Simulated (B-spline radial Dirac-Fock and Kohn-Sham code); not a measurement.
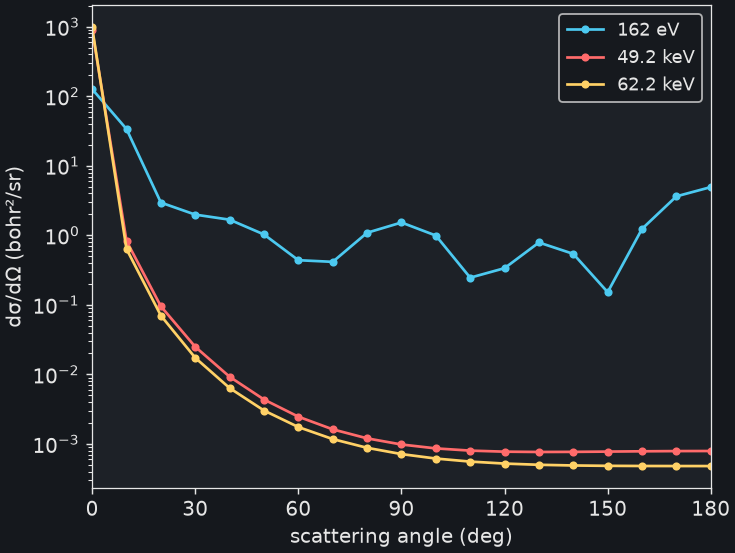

Differential cross section for elastic electron scattering against angle at 162 eV, 49.2 keV and 62.2 keV, computed at the marked angles. Species: neutral californium. Computed with a B-spline radial code: Dirac partial waves in the static Dirac–Fock field with Furness–McCarthy exchange, no polarisation or absorption.

### What does this calculation give for the integrated and first transport cross sections at 162 eV, and for the share scattered backwards?

20.9 and 10.5 bohr²; 23 % goes into the backward hemisphere.
